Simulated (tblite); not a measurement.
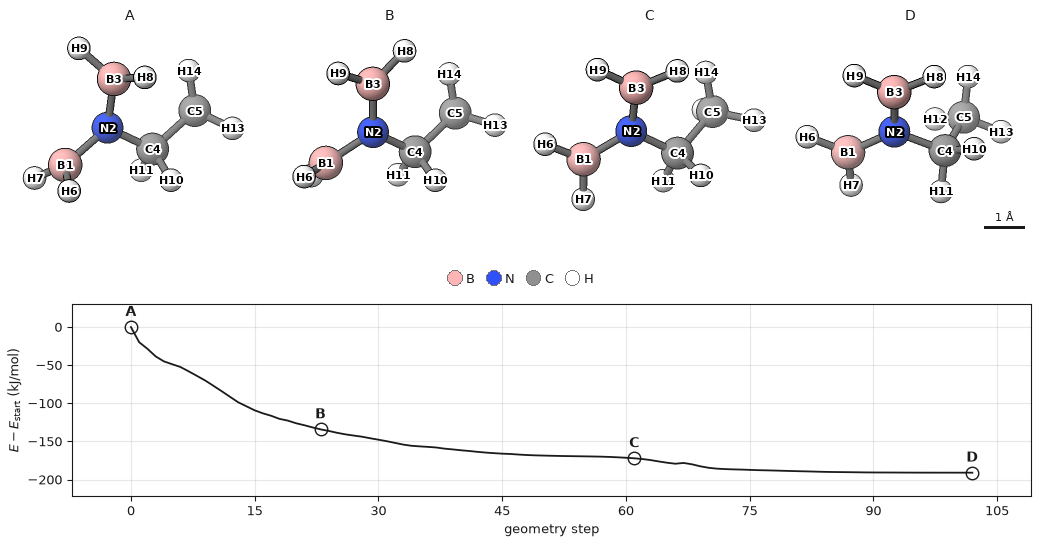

Frames of a relaxation of C₂H₉B₂N, marked on the history of the run. Style: ball-and-stick. Shown at a tilt.

These are results of tblite, GFN2-xTB geometry optimisation, gas phase, not measurements. 

> Describe the path.

H6 moves most after the best rigid fit: 2.14 Å. Largest moves by element: H 2.14 Å, B 0.69 Å, C 0.58 Å, N 0.41 Å. Some distances before and after: B1–N2 1.488 → 1.412 Å, N2–B3 1.471 → 1.411 Å, N2–C4 1.416 → 1.463 Å, C4–H10 1.127 → 1.093 Å. Among the angles between lasting bonds that change: N2–C4–C5 116.2° → 110.8°, B1–N2–B3 118.8° → 123.3°, C4–C5–H14 114.2° → 110.1°. Among other motions, groups turn about C4–C5 by about 50°. After 102 geometry steps the energy has fallen by 190.9 kJ/mol. The run took 0.44 s on 1 thread of Arm Neoverse V1 (shared host). From step 0 to 23: H9 moves most (1.11 Å), energy −134.1 kJ/mol. From step 23 to 61: H6 moves most (1.05 Å), energy −37.9 kJ/mol. From step 61 to 102: H11 moves most (0.89 Å), energy −18.9 kJ/mol.

```tsv
step	E − E(0), kJ/mol
0	0.00
1	-19.90
2	-28.51
3	-38.49
4	-45.02
5	-48.73
6	-52.36
7	-58.08
8	-64.00
9	-70.06
10	-77.01
15	-109.17
20	-126.06
25	-138.65
29	-145.77
34	-155.63
39	-160.38
44	-165.31
49	-168.19
54	-169.35
58	-170.26
63	-174.40
68	-179.90
73	-186.57
78	-188.11
83	-189.53
87	-190.25
92	-190.70
97	-190.86
102	-190.90
```
